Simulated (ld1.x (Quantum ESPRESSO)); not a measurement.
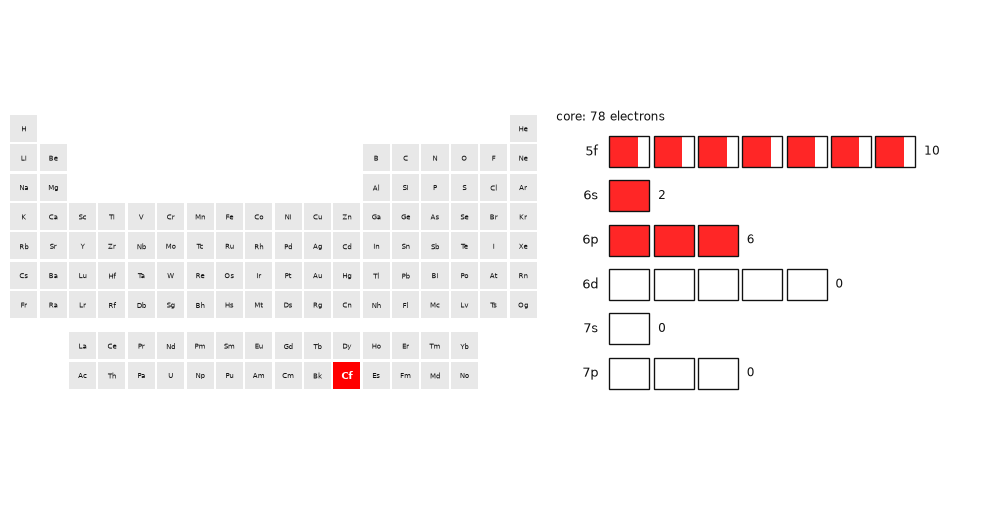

Left, the place of californium in the periodic table; right, the valence shells of the reference configuration: a box for each of the 2l + 1 orbitals, shaded by the share of the shell that is filled, with the electron count at the right. The shells are those of the unaltered input.

Cf: pseudopotential generation (part 1 of 2)

- system: californium (Cf, Z = 98), core [Xe] 4f14 5d10, reference valence 5f10 6s2 6p6 6d0 7s0 7p0 (an ion of charge +2), valence charge 20. (This line and the method describe the unaltered input from which the odd one was made.)
- method: PAW potential, LDA (PZ), fully relativistic, made with ld1.x (Quantum ESPRESSO) 7.5

**Log**
```
     Program LD1 v.7.5
     --------------------------- All-electron run ----------------------------

     Cf
     dirac relativistic calculation

     atomic number is 98.00
     dft =PZ   lsd =0 sic =0 latt =0  beta=1.50 tr2=1.0E-14
     Exchange-correlation= PZ
                           (   1   1   0   0   0   0   0)
     mesh =1297 r(mesh) = 100.99111 a.u. xmin = -7.00 dx = 0.01250
     1 Ry =  13.60569312 eV, c = 137.03599908

     n l j   nl                  e(Ry)          e(Ha)          e(eV)
     Spin orbit split results
     1 0 0.5 1S 1( 2.00)     -9949.5083     -4974.7542   -135369.9572
     2 0 0.5 2S 1( 2.00)     -1904.9876      -952.4938    -25918.6767
     2 1 0.5 2P 1( 2.00)     -1840.1431      -920.0716    -25036.4228
     2 1 1.5 2P 1( 4.00)     -1452.9621      -726.4811    -19768.5569
     3 0 0.5 3S 1( 2.00)      -491.0637      -245.5319     -6681.2627
     3 1 0.5 3P 1( 2.00)      -461.6889      -230.8445     -6281.5975
     3 1 1.5 3P 1( 4.00)      -370.9942      -185.4971     -5047.6326
     4 0 0.5 4S 1( 2.00)      -130.2568       -65.1284     -1772.2337
     4 1 0.5 4P 1( 2.00)      -116.8119       -58.4059     -1589.3065
     4 1 1.5 4P 1( 4.00)       -92.4007       -46.2004     -1257.1758
     3 2 1.5 3D 1( 4.00)      -325.8402      -162.9201     -4433.2822
     3 2 2.5 3D 1( 6.00)      -308.1635      -154.0817     -4192.7775
     5 0 0.5 5S 1( 2.00)       -30.4889       -15.2444      -414.8225
     5 1 0.5 5P 1( 2.00)       -25.0209       -12.5105      -340.4269
     5 1 1.5 5P 1( 4.00)       -18.7769        -9.3885      -255.4734
     4 2 1.5 4D 1( 4.00)       -71.4331       -35.7165      -971.8962
     4 2 2.5 4D 1( 6.00)       -67.0588       -33.5294      -912.3813
     6 0 0.5 6S 1( 2.00)        -5.1936        -2.5968       -70.6631
     5 2 1.5 5D 1( 4.00)       -10.8534        -5.4267      -147.6683
     5 2 2.5 5D 1( 6.00)        -9.9282        -4.9641      -135.0801
     4 3 2.5 4F 1( 6.00)       -39.4051       -19.7025      -536.1334
     4 3 3.5 4F 1( 8.00)       -38.2060       -19.1030      -519.8189
     6 1 0.5 6P 1( 2.00)        -3.5897        -1.7948       -48.8400
     6 1 1.5 6P 1( 4.00)        -2.6267        -1.3133       -35.7377
     5 3 2.5 5F 1( 4.29)        -1.4203        -0.7101       -19.3237
     5 3 3.5 5F 1( 5.71)        -1.3003        -0.6501       -17.6912
     6 2 1.5 6D 1( 0.00)        -1.0173        -0.5086       -13.8407
     6 2 2.5 6D 1( 0.00)        -0.9600        -0.4800       -13.0613
     7 0 0.5 7S 1( 0.00)        -1.1408        -0.5704       -15.5217
     7 1 0.5 7P 1( 0.00)        -0.8206        -0.4103       -11.1654
     7 1 1.5 7P 1( 0.00)        -0.6944        -0.3472        -9.4473
     Averaged results
     1 0     1S 1( 2.00)     -9949.5083     -4974.7542   -135369.9572
     2 0     2S 1( 2.00)     -1904.9876      -952.4938    -25918.6767
     2 1     2P 1( 6.00)     -1582.0225      -791.0112    -21524.5122
     3 0     3S 1( 2.00)      -491.0637      -245.5319     -6681.2627
     3 1     3P 1( 6.00)      -401.2257      -200.6129     -5458.9543
     4 0     4S 1( 2.00)      -130.2568       -65.1284     -1772.2337
     4 1     4P 1( 6.00)      -100.5378       -50.2689     -1367.8860
     3 2     3D 1(10.00)      -315.2342      -157.6171     -4288.9794
     5 0     5S 1( 2.00)       -30.4889       -15.2444      -414.8225
     5 1     5P 1( 6.00)       -20.8583       -10.4291      -283.7912
     4 2     4D 1(10.00)       -68.8085       -34.4042      -936.1873
     6 0     6S 1( 2.00)        -5.1936        -2.5968       -70.6631
     5 2     5D 1(10.00)       -10.2983        -5.1491      -140.1153
     4 3     4F 1(14.00)       -38.7199       -19.3599      -526.8108
     6 1     6P 1( 6.00)        -2.9477        -1.4738       -40.1052
     5 3     5F 1(10.00)        -1.3517        -0.6759       -18.3909
     6 2     6D 1( 0.00)        -0.9829        -0.4915       -13.3731
     7 0     7S 1( 0.00)        -1.1408        -0.5704       -15.5217
     7 1     7P 1( 0.00)        -0.7365        -0.3682       -10.0200

     final scf error:  1.8E-15 reached in  22 iterations

     Etot =  -66184.467598 Ry,  -33092.233799 Ha, -900485.555651 eV

     Ekin =   84514.429391 Ry,   42257.214695 Ha, 1149877.390756 eV
     Encl = -174013.080710 Ry,  -87006.540355 Ha,-2367568.575529 eV
     Eh   =   24360.474765 Ry,   12180.237382 Ha,  331441.143978 eV
     Exc  =   -1046.291044 Ry,    -523.145522 Ha,  -14235.514856 eV

     normalization and overlap integrals

     s(1S/1S) =  1.000000  <r> =   0.0124  <r2> =    0.0002  r(max) =   0.0072
     s(2S/2S) =  1.000000  <r> =   0.0511  <r2> =    0.0032  r(max) =   0.0435
     s(2P/2P) =  1.000000  <r> =   0.0410  <r2> =    0.0022  r(max) =   0.0314
     s(2P/2P) =  1.000000  <r> =   0.0521  <r2> =    0.0033  r(max) =   0.0404
     s(3S/3S) =  1.000000  <r> =   0.1335  <r2> =    0.0206  r(max) =   0.1243
     s(3P/3P) =  1.000000  <r> =   0.1250  <r2> =    0.0184  r(max) =   0.1153
     s(3P/3P) =  1.000000  <r> =   0.1448  <r2> =    0.0244  r(max) =   0.1340
     s(4S/4S) =  1.000000  <r> =   0.2886  <r2> =    0.0942  r(max) =   0.2767
     s(4P/4P) =  1.000000  <r> =   0.2859  <r2> =    0.0932  r(max) =   0.2732
     s(4P/4P) =  1.000000  <r> =   0.3243  <r2> =    0.1194  r(max) =   0.3096
     s(3D/3D) =  1.000000  <r> =   0.1244  <r2> =    0.0182  r(max) =   0.1031
     s(3D/3D) =  1.000000  <r> =   0.1301  <r2> =    0.0198  r(max) =   0.1070
     s(5S/5S) =  1.000000  <r> =   0.5891  <r2> =    0.3883  r(max) =   0.5641
     s(5P/5P) =  1.000000  <r> =   0.6083  <r2> =    0.4159  r(max) =   0.5784
     s(5P/5P) =  1.000000  <r> =   0.6896  <r2> =    0.5342  r(max) =   0.6473
     s(4D/4D) =  1.000000  <r> =   0.3184  <r2> =    0.1168  r(max) =   0.2945
     s(4D/4D) =  1.000000  <r> =   0.3295  <r2> =    0.1248  r(max) =   0.3058
     s(6S/6S) =  1.000000  <r> =   1.3034  <r2> =    1.9005  r(max) =   1.1943
     s(5D/5D) =  1.000000  <r> =   0.7580  <r2> =    0.6531  r(max) =   0.6890
     s(5D/5D) =  1.000000  <r> =   0.7863  <r2> =    0.7027  r(max) =   0.7154
     s(4F/4F) =  1.000000  <r> =   0.3132  <r2> =    0.1142  r(max) =   0.2567
     s(4F/4F) =  1.000000  <r> =   0.3186  <r2> =    0.1180  r(max) =   0.2599
     s(6P/6P) =  1.000000  <r> =   1.4557  <r2> =    2.3865  r(max) =   1.2873
     s(6P/6P) =  1.000000  <r> =   1.7239  <r2> =    3.3503  r(max) =   1.5144
     s(5F/5F) =  1.000000  <r> =   1.1643  <r2> =    1.6765  r(max) =   0.8629
     s(5F/5F) =  1.000000  <r> =   1.2076  <r2> =    1.8155  r(max) =   0.8847
     s(6D/6D) =  1.000000  <r> =   2.5777  <r2> =    7.6630  r(max) =   2.0960
     s(6D/6D) =  1.000000  <r> =   2.7050  <r2> =    8.4265  r(max) =   2.2035
     s(7S/7S) =  1.000000  <r> =   3.2542  <r2> =   11.7984  r(max) =   2.9374
     s(7P/7P) =  1.000000  <r> =   3.8680  <r2> =   16.7339  r(max) =   3.4557
     s(7P/7P) =  1.000000  <r> =   4.4372  <r2> =   22.0175  r(max) =   4.0150

     ------------------------ End of All-electron run ------------------------

     --------------------- Generating PAW atomic setup --------------------

      Generating local potential from pseudized AE potential:
      Matching radius rcloc =   1.8500

      Local pseudo, rcloc= 1.850 Estimated cut-off energy=     7.01 Ry

      Computing core charge for nlcc:

       r > 0.86 : true rho core
      Core charge pseudized with two Bessel functions
      Integrated core pseudo-charge :  30.71

     Fully relativistic calculation: |psi|^2

     Wfc 6S LC norm =  0.99962482 SC norm =  0.00037516 missing  0.00000001
     Speed at rcutus      0.627 a.u.,  v/c =  0.004574,  (v/c)^2 = -0.00002092

     Wfc 7S LC norm =  0.99993983 SC norm =  0.00005762 missing  0.00000255
     Speed at rcutus      0.535 a.u.,  v/c =  0.003901,  (v/c)^2 =  0.00001522

     Wfc 6P LC norm =  0.99970222 SC norm =  0.00029775 missing  0.00000003
     Speed at rcutus      0.270 a.u.,  v/c =  0.001967,  (v/c)^2 = -0.00000387

     Wfc 6P LC norm =  0.99979042 SC norm =  0.00020923 missing  0.00000035
     Speed at rcutus      0.281 a.u.,  v/c =  0.002052,  (v/c)^2 = -0.00000421

     Wfc 7P LC norm =  0.99995631 SC norm =  0.00004336 missing  0.00000033
     Speed at rcutus      0.563 a.u.,  v/c =  0.004106,  (v/c)^2 =  0.00001686

     Wfc 7P LC norm =  0.99996467 SC norm =  0.00003157 missing  0.00000376
     Speed at rcutus      0.394 a.u.,  v/c =  0.002878,  (v/c)^2 =  0.00000829

     Wfc 6D LC norm =  0.99991410 SC norm =  0.00008583 missing  0.00000006
     Speed at rcutus      0.567 a.u.,  v/c =  0.004135,  (v/c)^2 =  0.00001710

     Wfc 6D LC norm =  0.99992300 SC norm =  0.00007299 missing  0.00000400
     Speed at rcutus      0.597 a.u.,  v/c =  0.004356,  (v/c)^2 =  0.00001898

     Wfc 5F LC norm =  0.99953777 SC norm =  0.00046223 missing  0.00000000
     Speed at rcutus      3.702 a.u.,  v/c =  0.027012,  (v/c)^2 =  0.00072965

     Wfc 5F LC norm =  0.99956380 SC norm =  0.00043593 missing  0.00000027
     Speed at rcutus      3.674 a.u.,  v/c =  0.026807,  (v/c)^2 =  0.00071861
      Wfc-us  6S rcutus= 1.945  Estimated cut-off energy=    14.44 Ry
      Wfc-us  7S rcutus= 1.945  Estimated cut-off energy=    28.49 Ry
      Wfc-us  6P rcutus= 2.759  Estimated cut-off energy=    11.71 Ry
      Wfc-us  6P rcutus= 2.759  Estimated cut-off energy=    11.31 Ry
      Wfc-us  7P rcutus= 2.759  Estimated cut-off energy=     9.04 Ry
      Wfc-us  7P rcutus= 2.759  Estimated cut-off energy=    21.16 Ry
      Wfc-us  6D rcutus= 2.829  Estimated cut-off energy=    14.39 Ry
      Wfc-us  6D rcutus= 2.829  Estimated cut-off energy=    14.30 Ry
      Wfc-us  6D rcutus= 2.829  Estimated cut-off energy=    23.25 Ry
      Wfc-us  6D rcutus= 2.829  Estimated cut-off energy=    21.81 Ry
      Wfc-us  5F rcutus= 0.990  Estimated cut-off energy=   157.27 Ry
      Wfc-us  5F rcutus= 0.990  Estimated cut-off energy=   156.93 Ry
      Wfc-us  5F rcutus= 0.990  Estimated cut-off energy=   158.96 Ry
      Wfc-us  5F rcutus= 0.990  Estimated cut-off energy=   158.27 Ry

     Required augmentation: PSQ   radius:    2.800000

     Q pseudized with Bessel functions
     Expected ecutrho=     773.3822 due to l1=  3   l2=  3

     Estimated PAW energy =-1259.885897 Ryd

     The PAW screened D coefficients
    12.29900     5.53971     0.00000     0.00000     0.00000     0.00000
     0.00000     0.00000     0.00000     0.00000     0.00000     0.00000
     0.00000     0.00000
     5.53971     2.49107     0.00000     0.00000     0.00000     0.00000
     0.00000     0.00000     0.00000     0.00000     0.00000     0.00000
     0.00000     0.00000
     0.00000     0.00000    -1.24005     0.00000    -0.59499     0.00000
     0.00000     0.00000     0.00000     0.00000     0.00000     0.00000
     0.00000     0.00000
     0.00000     0.00000     0.00000     0.89388     0.00000     1.99314
     0.00000     0.00000     0.00000     0.00000     0.00000     0.00000
     0.00000     0.00000
     0.00000     0.00000    -0.59499     0.00000     0.08320     0.00000
     0.00000     0.00000     0.00000     0.00000     0.00000     0.00000
     0.00000     0.00000
     0.00000     0.00000     0.00000     1.99314     0.00000     1.78767
     0.00000     0.00000     0.00000     0.00000     0.00000     0.00000
     0.00000     0.00000
     0.00000     0.00000     0.00000     0.00000     0.00000     0.00000
     0.26298     0.00000     0.38734     0.00000     0.00000     0.00000
     0.00000     0.00000
     0.00000     0.00000     0.00000     0.00000     0.00000     0.00000
     0.00000     0.31057     0.00000     0.35733     0.00000     0.00000
     0.00000     0.00000
     0.00000     0.00000     0.00000     0.00000     0.00000     0.00000
     0.38734     0.00000     0.41725     0.00000     0.00000     0.00000
     0.00000     0.00000
     0.00000     0.00000     0.00000     0.00000     0.00000     0.00000
     0.00000     0.35733     0.00000     0.37562     0.00000     0.00000
     0.00000     0.00000
     0.00000     0.00000     0.00000     0.00000     0.00000     0.00000
     0.00000     0.00000     0.00000     0.00000    -8.01401     0.00000
    -5.98998     0.00000
     0.00000     0.00000     0.00000     0.00000     0.00000     0.00000
     0.00000     0.00000     0.00000     0.00000     0.00000    -7.43012
     0.00000    -5.73002
     0.00000     0.00000     0.00000     0.00000     0.00000     0.00000
     0.00000     0.00000     0.00000     0.00000    -5.98998     0.00000
    -4.48352     0.00000
     0.00000     0.00000     0.00000     0.00000     0.00000     0.00000
     0.00000     0.00000     0.00000     0.00000     0.00000    -5.73002
     0.00000    -4.42322

     The PAW descreened D coefficients (US)
    -0.10304    -0.47914     0.00000     0.00000     0.00000     0.00000
     0.00000     0.00000     0.00000     0.00000     0.00000     0.00000
     0.00000     0.00000
    -0.47914    -1.70805     0.00000     0.00000     0.00000     0.00000
     0.00000     0.00000     0.00000     0.00000     0.00000     0.00000
     0.00000     0.00000
     0.00000     0.00000     6.22384     0.00000     1.95004     0.00000
     0.00000     0.00000     0.00000     0.00000     0.00000     0.00000
     0.00000     0.00000
     0.00000     0.00000     0.00000     2.50057     0.00000    -1.61686
     0.00000     0.00000     0.00000     0.00000     0.00000     0.00000
     0.00000     0.00000
     0.00000     0.00000     1.95004     0.00000     1.27200     0.00000
     0.00000     0.00000     0.00000     0.00000     0.00000     0.00000
     0.00000     0.00000
     0.00000     0.00000     0.00000    -1.61686     0.00000    -2.63830
     0.00000     0.00000     0.00000     0.00000     0.00000     0.00000
     0.00000     0.00000
     0.00000     0.00000     0.00000     0.00000     0.00000     0.00000
     1.39181     0.00000     0.24376     0.00000     0.00000     0.00000
     0.00000     0.00000
     0.00000     0.00000     0.00000     0.00000     0.00000     0.00000
     0.00000    -0.04047     0.00000     0.18435     0.00000     0.00000
     0.00000     0.00000
     0.00000     0.00000     0.00000     0.00000     0.00000     0.00000
     0.24376     0.00000     0.07232     0.00000     0.00000     0.00000
     0.00000     0.00000
     0.00000     0.00000     0.00000     0.00000     0.00000     0.00000
     0.00000     0.18435     0.00000     0.11232     0.00000     0.00000
     0.00000     0.00000
     0.00000     0.00000     0.00000     0.00000     0.00000     0.00000
     0.00000     0.00000     0.00000     0.00000    -7.05312     0.00000
    -5.26405     0.00000
     0.00000     0.00000     0.00000     0.00000     0.00000     0.00000
     0.00000     0.00000     0.00000     0.00000     0.00000    -6.57477
     0.00000    -5.06652
     0.00000     0.00000     0.00000     0.00000     0.00000     0.00000
     0.00000     0.00000     0.00000     0.00000    -5.26405     0.00000
    -3.92908     0.00000
     0.00000     0.00000     0.00000     0.00000     0.00000     0.00000
     0.00000     0.00000     0.00000     0.00000     0.00000    -5.06652
     0.00000    -3.90447

     ------------------- End of pseudopotential generation -------------------
```

(Continued in part 2.) Outcome of the run: generated; the input is odd on purpose.

The run behind this needed 2.3 s on one thread (processor not recorded).
